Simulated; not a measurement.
**Geometry relaxation, with input and output: C (part 1 of 2)**

C (Fm-3m, 1 atom in the cell), computed with DFT, PBE, plane waves, PAW, no spin polarisation.

The structure was built on a prototype by a generator; it need not be a known phase.

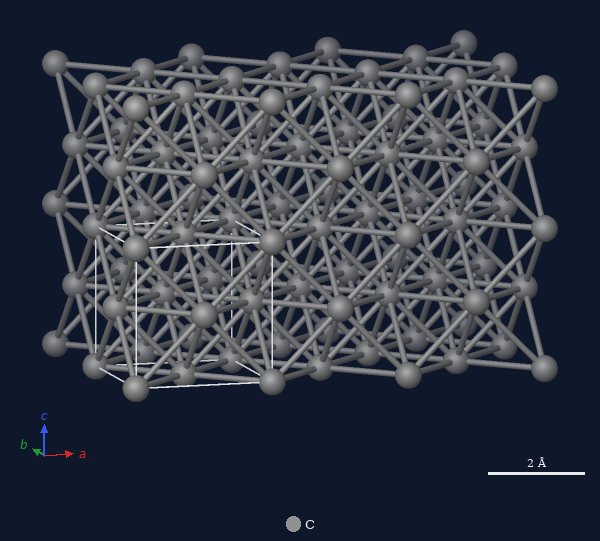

**Figure 1.** The input geometry (ball-and-stick view of the cell 4 times as large as that of the calculation, set on its symmetry axes, repeated 3 × 2 × 2, seen slightly off an axis). An atom can appear more than once, as a periodic image.

### The input
```yaml
crystal:
  lattice:
    - [0.0, 1.4812480342, 1.4812480342]
    - [1.4812480342, 0.0, 1.4812480342]
    - [1.4812480342, 1.4812480342, 0.0]
  atoms:
    - { symbol: C, position: [0.0, 0.0, 0.0] }
kpoints:
  mp_grid: { grid: [25, 25, 25] }
scf:
  occupations: { method: fermi_dirac, width: 0.05 }
hamiltonian:
  xc: pbe
  pseudopotentials: { kind: paw }
output:
  forces: true
  stress: true
  write_density: true
  write_potential: true
  elf: true
  volumetric_format: npy
relax:
  f_tol: 0.005
  max_steps: 40
  cell: {}
basis:
  ecutwfc: "18.4 Ry"
```

Run as:
```bash
dft run input.yaml --threads 1 --pin off --max-ram 3584MiB --backend cpu --events-out ev --progress --plain --runs-dir out
```

### The program's output
```
Warning: basis.ecutwfc = 250.34475346308957 eV is below the records' recommended 420 eV, and the density's cutoff is lower with it unless basis.ecutrho_ratio is high enough to keep the records' density cutoff: compare with a run at a higher cutoff
The last accepted step is kept in [file] (removed where the run ends without a failure and the disk answers)
Engine: dft, aarch64-unknown-linux-gnu
Pseudopotentials: kind: paw
Pseudopotential: C, paw, valence charge 4, recommended cutoff 420 eV (normal), C.paw
Functional definition: PBE
  parameter kappa = 0.804
  parameter beta = 0.06672455060314922
  exchange = pbe_x(kappa = kappa, mu = beta*pi^2/3)
  correlation = pbe_c(beta = beta)
Crystal: 1 atoms, lattice volume = 6.500 Å³
Basis set: ecut = 250.34475346308957 eV, 59 PW (Γ), exchange–correlation on 24×24×24 points (8 copies of the dense FFT grid, shifted against one another)
Bands: 6, of which v1, the nominal top of the filled ones, is band 2 counted from 1 (1 counted from 0)
Symmetry: 48 space group operations
Space group: Fm-3m (ITA 225), of the structure as read, at distance tolerance 1.9e-5 Å
k-points: 455 of 15625
Non-local potential: C, projectors of the file, l = 0: 2, l = 1: 2, l = 2: 1
PAW form: soft (Blöchl's): semilocal exchange-correlation on the pseudo side does not see the compensation charge
PAW one-centre angular grid: C, 110 points (default); XC on 64 Gauss nodes
Initial density: superposition of atomic densities (neutral atoms: chi_scale 0, normalization atom), corrected by the library's trained network
Initial wavefunctions: pseudopotential atomic-orbital guess
Functional: x = pbe(κ = 0.804, μ = 0.2195149727645171), c = pbe(β = 0.06672455060314922)
SCF iter   1: F=—  HF=-245.927242 eV  |F-HF|=—  |Δ(HF+E_count)|=         —  Δρ=2.26e-2  dr2=9.29e-3  ethr=1.77e-3  ⟨swp⟩=4.4  Hψ=19838  notcnv=0
preconditioner: auto → none  [metal: Δε(μ)=0.023 eV  Ē_g=22.026 eV  σ=0.050 eV  W_gap=0.12  n_scr=0 (ndim 8)  ℏωp=29.1 eV  f_vac=0.000  D(μ)=0.32/eV (n_scr^D=0)]
SCF iter   2: F=—  HF=-245.927500 eV  |F-HF|=—  |Δ(HF+E_count)|=   2.58e-4  Δρ=1.06e-2  dr2=1.80e-3  ethr=2.32e-4  ⟨swp⟩=2.0  Hψ=7344  notcnv=0  defer=103
SCF iter   3: F=—  HF=-245.928330 eV  |F-HF|=—  |Δ(HF+E_count)|=   8.30e-4  Δρ=1.12e-3  dr2=3.68e-5  ethr=4.49e-5  ⟨swp⟩=2.4  Hψ=4272  notcnv=0  defer=103
SCF iter   4: F=—  HF=-245.928345 eV  |F-HF|=—  |Δ(HF+E_count)|=   1.47e-5  Δρ=6.93e-4  dr2=1.89e-5  ethr=9.19e-7  ⟨swp⟩=2.2  Hψ=3500  notcnv=0  defer=103
SCF iter   5: F=—  HF=-245.928338 eV  |F-HF|=—  |Δ(HF+E_count)|=   6.25e-6  Δρ=2.47e-4  dr2=2.40e-6  ethr=4.72e-7  ⟨swp⟩=1.0  Hψ=2627  notcnv=0  defer=103
SCF iter   6: F=-245.928337 eV  HF=-245.928337 eV  |F-HF|=3.72e-8  |Δ(HF+E_count)|=   8.76e-7  Δρ=4.50e-5  dr2=7.98e-8  ethr=2.50e-9  ⟨swp⟩=4.2  Hψ=10194  notcnv=0
SCF 1 converged in 6 iterations: F = -245.928337 eV  dr2 = 7.98e-8
  greatest PAW one-centre occupation: 0.749 electrons in one spin orbital (limit 2), on the C atom at site 0 (counted from 0), in its partial waves of l = 0
relax step   1: F+E_penalty+E_count = -245.92833743 eV  Δ(F+E_penalty+E_count) = +0.000e0 eV  max|allowed force component| = 0.000e0 eV/Å  Δτ_max = 0.0000 Å  P = +31.473 GPa  Ω = 6.500 Å³  (6 SCF iters, dr2 threshold 1.00e-7 eV, accepted)
Crystal: 1 atoms, lattice volume = 6.993 Å³
Initial density: handed on by an earlier stage of this run
Initial wavefunctions: those handed on with the density
iter 1 solved again at ethr=2.96e-5 eV; its pass at ethr=3.10e-3 eV (dr2=1.18e-3 eV) is discarded
SCF iter   1: F=—  HF=-245.866721 eV  |F-HF|=—  |Δ(HF+E_count)|=         —  Δρ=5.61e-3  dr2=1.16e-3  ethr=2.96e-5  ⟨swp⟩=1.0  Hψ=24907  notcnv=0
preconditioner: auto → none  [metal: Δε(μ)=0.023 eV  Ē_g=21.120 eV  σ=0.050 eV  W_gap=0.11  n_scr=0 (ndim 8)  ℏωp=28.1 eV  f_vac=0.000  D(μ)=0.35/eV (n_scr^D=0)]
SCF iter   2: F=—  HF=-245.866608 eV  |F-HF|=—  |Δ(HF+E_count)|=   1.13e-4  Δρ=2.27e-3  dr2=1.69e-4  ethr=2.89e-5  ⟨swp⟩=1.0  Hψ=2730  notcnv=0
SCF iter   3: F=—  HF=-245.866651 eV  |F-HF|=—  |Δ(HF+E_count)|=   4.22e-5  Δρ=2.04e-4  dr2=8.26e-7  ethr=4.23e-6  ⟨swp⟩=2.0  Hψ=3616  notcnv=0
SCF iter   4: F=—  HF=-245.866656 eV  |F-HF|=—  |Δ(HF+E_count)|=   5.51e-6  Δρ=3.02e-6  dr2=3.60e-10  ethr=2.50e-9  ⟨swp⟩=6.1  Hψ=8684  notcnv=0
SCF iter   5: F=-245.866656 eV  HF=-245.866656 eV  |F-HF|=6.28e-12  |Δ(HF+E_count)|=  1.95e-10  Δρ=3.60e-7  dr2=3.30e-12  ethr=9.01e-12  ⟨swp⟩=2.3  Hψ=8774  notcnv=0
SCF 2 converged in 5 iterations: F = -245.866656 eV  dr2 = 3.30e-12
  greatest PAW one-centre occupation: 0.753 electrons in one spin orbital (limit 2), on the C atom at site 0 (counted from 0), in its partial waves of l = 0
relax step   2: F+E_penalty+E_count = -245.86665608 eV  Δ(F+E_penalty+E_count) = +6.168e-2 eV  max|allowed force component| = 0.000e0 eV/Å  Δτ_max = 0.0000 Å  P = +10.542 GPa  Ω = 6.993 Å³  energy of the carried Pulay correction = -1.249e-1 eV  (5 SCF iters, accepted)
Crystal: 1 atoms, lattice volume = 7.270 Å³
iter 1 solved again at ethr=8.64e-6 eV; its pass at ethr=3.10e-3 eV (dr2=3.46e-4 eV) is discarded
SCF iter   1: F=—  HF=-245.809881 eV  |F-HF|=—  |Δ(HF+E_count)|=         —  Δρ=2.95e-3  dr2=3.38e-4  ethr=8.64e-6  ⟨swp⟩=1.0  Hψ=24796  notcnv=0
preconditioner: auto → none  [metal: Δε(μ)=0.024 eV  Ē_g=20.661 eV  σ=0.050 eV  W_gap=0.12  n_scr=0 (ndim 8)  ℏωp=27.5 eV  f_vac=0.000  D(μ)=0.34/eV (n_scr^D=0)]
SCF iter   2: F=—  HF=-245.809836 eV  |F-HF|=—  |Δ(HF+E_count)|=   4.49e-5  Δρ=1.18e-3  dr2=4.88e-5  ethr=8.46e-6  ⟨swp⟩=1.0  Hψ=2743  notcnv=0
SCF iter   3: F=—  HF=-245.809851 eV  |F-HF|=—  |Δ(HF+E_count)|=   1.47e-5  Δρ=1.09e-4  dr2=2.44e-7  ethr=1.22e-6  ⟨swp⟩=2.0  Hψ=3618  notcnv=0
SCF iter   4: F=-245.809851 eV  HF=-245.809851 eV  |F-HF|=3.79e-11  |Δ(HF+E_count)|=   5.92e-7  Δρ=1.64e-6  dr2=1.18e-10  ethr=2.50e-9  ⟨swp⟩=5.7  Hψ=8276  notcnv=0
SCF 3 converged in 4 iterations: F = -245.809851 eV  dr2 = 1.18e-10
  greatest PAW one-centre occupation: 0.754 electrons in one spin orbital (limit 2), on the C atom at site 0 (counted from 0), in its partial waves of l = 0
relax step   3: F+E_penalty+E_count = -245.80985143 eV  Δ(F+E_penalty+E_count) = +5.680e-2 eV  max|allowed force component| = 0.000e0 eV/Å  Δτ_max = 0.0000 Å  P = +0.752 GPa  Ω = 7.270 Å³  energy of the carried Pulay correction = -1.913e-1 eV  (4 SCF iters, dr2 threshold 1.00e-7 eV, accepted)
Crystal: 1 atoms, lattice volume = 7.292 Å³
iter 1 solved again at ethr=5.39e-8 eV; its pass at ethr=3.10e-3 eV (dr2=2.16e-6 eV) is discarded
SCF iter   1: F=—  HF=-245.804698 eV  |F-HF|=—  |Δ(HF+E_count)|=         —  Δρ=2.32e-4  dr2=2.11e-6  ethr=5.39e-8  ⟨swp⟩=1.0  Hψ=23018  notcnv=0
preconditioner: auto → none  [metal: Δε(μ)=0.024 eV  Ē_g=20.625 eV  σ=0.050 eV  W_gap=0.12  n_scr=0 (ndim 8)  ℏωp=27.5 eV  f_vac=0.000  D(μ)=0.34/eV (n_scr^D=0)]
SCF iter   2: F=—  HF=-245.804704 eV  |F-HF|=—  |Δ(HF+E_count)|=   5.29e-6  Δρ=9.30e-5  dr2=3.05e-7  ethr=5.28e-8  ⟨swp⟩=1.0  Hψ=2738  notcnv=0
SCF iter   3: F=-245.804704 eV  HF=-245.804704 eV  |F-HF|=3.55e-9  |Δ(HF+E_count)|=   5.06e-8  Δρ=8.58e-6  dr2=1.55e-9  ethr=2.50e-9  ⟨swp⟩=5.9  Hψ=8497  notcnv=0
SCF 4 converged in 3 iterations: F = -245.804704 eV  dr2 = 1.55e-9
relax step   4: F+E_penalty+E_count = -245.80470358 eV  Δ(F+E_penalty+E_count) = +5.148e-3 eV  max|allowed force component| = 0.000e0 eV/Å  Δτ_max = 0.0000 Å  P = +0.023 GPa  Ω = 7.292 Å³  energy of the carried Pulay correction = -1.965e-1 eV  (3 SCF iters, dr2 threshold 1.00e-7 eV, accepted)
Initial wavefunctions: pseudopotential atomic-orbital guess (no wavefunctions were taken with the density)
iter 1 solved again at ethr=6.45e-5 eV; its pass at ethr=3.10e-3 eV (dr2=2.58e-3 eV) is discarded
SCF iter   1: F=—  HF=-246.022142 eV  |F-HF|=—  |Δ(HF+E_count)|=         —  Δρ=8.77e-3  dr2=2.11e-3  ethr=6.45e-5  ⟨swp⟩=1.0  Hψ=26311  notcnv=0
preconditioner: auto → none  [metal: Δε(μ)=0.047 eV  Ē_g=20.587 eV  σ=0.050 eV  W_gap=0.23  n_scr=0 (ndim 8)  ℏωp=27.5 eV  f_vac=0.000  D(μ)=0.33/eV (n_scr^D=0)]
SCF iter   2: F=—  HF=-246.021719 eV  |F-HF|=—  |Δ(HF+E_count)|=   4.23e-4  Δρ=3.76e-3  dr2=3.13e-4  ethr=5.27e-5  ⟨swp⟩=1.2  Hψ=2815  notcnv=0
SCF iter   3: F=—  HF=-246.021752 eV  |F-HF|=—  |Δ(HF+E_count)|=   3.27e-5  Δρ=4.58e-4  dr2=4.08e-6  ethr=7.84e-6  ⟨swp⟩=2.0  Hψ=3593  notcnv=0
SCF iter   4: F=—  HF=-246.021762 eV  |F-HF|=—  |Δ(HF+E_count)|=   1.06e-5  Δρ=6.49e-6  dr2=7.10e-10  ethr=1.02e-7  ⟨swp⟩=2.0  Hψ=3614  notcnv=0
SCF iter   5: F=—  HF=-246.021763 eV  |F-HF|=—  |Δ(HF+E_count)|=   5.45e-7  Δρ=4.86e-7  dr2=3.91e-12  ethr=1.00e-12  ⟨swp⟩=4.4  Hψ=8579  notcnv=0
SCF iter   6: F=-246.021763 eV  HF=-246.021763 eV  |F-HF|=5.68e-14  |Δ(HF+E_count)|=  1.13e-11  Δρ=7.11e-9  dr2=1.18e-15  ethr=1.00e-12  ⟨swp⟩=2.9  Hψ=8510  notcnv=0
SCF 5 converged in 6 iterations: F = -246.021763 eV  dr2 = 1.18e-15
  greatest PAW one-centre occupation: 0.755 electrons in one spin orbital (limit 2), on the C atom at site 0 (counted from 0), in its partial waves of l = 0
relax step   5: F+E_penalty+E_count = -246.02176290 eV  Δ(F+E_penalty+E_count) = -2.171e-1 eV  max|allowed force component| = 0.000e0 eV/Å  Δτ_max = 0.0000 Å  P = +8.386 GPa  Ω = 7.292 Å³  stress off target by 8.39e0 GPa  SCF on the basis re-selected at this cell (its energy is not comparable with the rows above)  (6 SCF iters)
basis re-selected at this cell: Δ(F+E_penalty+E_count) = -2.171e-1 eV, ΔP = +8.364 GPa vs the last step (what re-selecting the basis moved, of the pressure what is left beyond the Pulay correction that the steps carried, after the strain that the cell walked since its last selection, with what the two solves' SCF thresholds leave and, on support functions, any second-order correction that the steps lacked; it is no measure of the basis error at this ecutwfc). This SCF's stress stands 8.39e0 GPa from its target on what of the cell is left free (relax.cell.stress_tol is 5.00e-2 GPa) and its largest allowed force component is 0.00e0 eV/Å (relax.f_tol is 5.00e-3 eV/Å): not within both, so this SCF does not close the relaxation
Crystal: 1 atoms, lattice volume = 7.555 Å³
Basis set: ecut = 250.34475346308957 eV, 65 PW (Γ), exchange–correlation on 24×24×24 points (8 copies of the dense FFT grid, shifted against one another)
iter 1 solved again at ethr=5.90e-6 eV; its pass at ethr=3.10e-3 eV (dr2=2.36e-4 eV) is discarded
SCF iter   1: F=—  HF=-245.974137 eV  |F-HF|=—  |Δ(HF+E_count)|=         —  Δρ=2.36e-3  dr2=2.31e-4  ethr=5.90e-6  ⟨swp⟩=1.0  Hψ=25018  notcnv=0
preconditioner: auto → none  [metal: Δε(μ)=0.031 eV  Ē_g=20.182 eV  σ=0.050 eV  W_gap=0.15  n_scr=0 (ndim 8)  ℏωp=27.0 eV  f_vac=0.000  D(μ)=0.35/eV (n_scr^D=0)]
SCF iter   2: F=—  HF=-245.974110 eV  |F-HF|=—  |Δ(HF+E_count)|=   2.63e-5  Δρ=9.40e-4  dr2=3.27e-5  ethr=5.76e-6  ⟨swp⟩=1.1  Hψ=2809  notcnv=0
SCF iter   3: F=—  HF=-245.974127 eV  |F-HF|=—  |Δ(HF+E_count)|=   1.63e-5  Δρ=9.47e-5  dr2=2.08e-7  ethr=8.18e-7  ⟨swp⟩=2.0  Hψ=3631  notcnv=0
SCF iter   4: F=-245.974127 eV  HF=-245.974127 eV  |F-HF|=3.99e-11  |Δ(HF+E_count)|=   4.62e-7  Δρ=2.38e-6  dr2=2.91e-10  ethr=2.50e-9  ⟨swp⟩=5.9  Hψ=8419  notcnv=0
SCF 6 converged in 4 iterations: F = -245.974127 eV  dr2 = 2.91e-10
  greatest PAW one-centre occupation: 0.756 electrons in one spin orbital (limit 2), on the C atom at site 0 (counted from 0), in its partial waves of l = 0
relax step   6: F+E_penalty+E_count = -245.97412712 eV  Δ(F+E_penalty+E_count) = +4.764e-2 eV  max|allowed force component| = 0.000e0 eV/Å  Δτ_max = 0.0000 Å  P = +1.615 GPa  Ω = 7.555 Å³  energy of the carried Pulay correction = -5.570e-2 eV  (4 SCF iters, dr2 threshold 1.00e-7 eV, accepted)
Crystal: 1 atoms, lattice volume = 7.625 Å³
iter 1 solved again at ethr=3.74e-7 eV; its pass at ethr=3.10e-3 eV (dr2=1.50e-5 eV) is discarded
SCF iter   1: F=—  HF=-245.959787 eV  |F-HF|=—  |Δ(HF+E_count)|=         —  Δρ=5.95e-4  dr2=1.46e-5  ethr=3.74e-7  ⟨swp⟩=1.0  Hψ=23290  notcnv=0
preconditioner: auto → none  [metal: Δε(μ)=0.023 eV  Ē_g=20.079 eV  σ=0.050 eV  W_gap=0.12  n_scr=0 (ndim 8)  ℏωp=26.9 eV  f_vac=0.000  D(μ)=0.35/eV (n_scr^D=0)]
SCF iter   2: F=—  HF=-245.959794 eV  |F-HF|=—  |Δ(HF+E_count)|=   6.86e-6  Δρ=2.38e-4  dr2=2.05e-6  ethr=3.65e-7  ⟨swp⟩=1.2  Hψ=2850  notcnv=0
SCF iter   3: F=-245.959795 eV  HF=-245.959795 eV  |F-HF|=3.01e-8  |Δ(HF+E_count)|=   5.55e-7  Δρ=2.43e-5  dr2=1.32e-8  ethr=2.50e-9  ⟨swp⟩=4.0  Hψ=10466  notcnv=0
SCF 7 converged in 3 iterations: F = -245.959795 eV  dr2 = 1.32e-8
relax step   7: F+E_penalty+E_count = -245.95979480 eV  Δ(F+E_penalty+E_count) = +1.433e-2 eV  max|allowed force component| = 0.000e0 eV/Å  Δτ_max = 0.0000 Å  P = -0.004 GPa  Ω = 7.625 Å³  energy of the carried Pulay correction = -7.038e-2 eV  (3 SCF iters, dr2 threshold 1.00e-7 eV, accepted)
iter 1 solved again at ethr=1.12e-5 eV; its pass at ethr=3.10e-3 eV (dr2=4.46e-4 eV) is discarded
SCF iter   1: F=—  HF=-246.034919 eV  |F-HF|=—  |Δ(HF+E_count)|=         —  Δρ=2.99e-3  dr2=2.58e-4  ethr=1.12e-5  ⟨swp⟩=1.0  Hψ=26369  notcnv=0
preconditioner: auto → none  [metal: Δε(μ)=0.017 eV  Ē_g=20.063 eV  σ=0.050 eV  W_gap=0.08  n_scr=0 (ndim 8)  ℏωp=26.9 eV  f_vac=0.000  D(μ)=0.34/eV (n_scr^D=0)]
SCF iter   2: F=—  HF=-246.034873 eV  |F-HF|=—  |Δ(HF+E_count)|=   4.64e-5  Δρ=1.28e-3  dr2=3.73e-5  ethr=6.44e-6  ⟨swp⟩=1.5  Hψ=3047  notcnv=0
SCF iter   3: F=—  HF=-246.034888 eV  |F-HF|=—  |Δ(HF+E_count)|=   1.54e-5  Δρ=1.66e-4  dr2=5.60e-7  ethr=9.34e-7  ⟨swp⟩=2.1  Hψ=3602  notcnv=0
SCF iter   4: F=—  HF=-246.034890 eV  |F-HF|=—  |Δ(HF+E_count)|=   1.19e-6  Δρ=2.13e-6  dr2=8.44e-11  ethr=1.40e-8  ⟨swp⟩=2.0  Hψ=3616  notcnv=0
SCF iter   5: F=-246.034890 eV  HF=-246.034890 eV  |F-HF|=9.66e-13  |Δ(HF+E_count)|=  7.03e-11  Δρ=1.38e-7  dr2=3.73e-13  ethr=1.00e-12  ⟨swp⟩=4.0  Hψ=7606  notcnv=0
SCF 8 converged in 5 iterations: F = -246.034890 eV  dr2 = 3.73e-13
  greatest PAW one-centre occupation: 0.757 electrons in one spin orbital (limit 2), on the C atom at site 0 (counted from 0), in its partial waves of l = 0
```

Timing: the run behind this took 18 s (wall time) on one thread of Arm Neoverse V1, with a peak memory of 0.26 GiB. The host was shared with other jobs. The program was a development build.
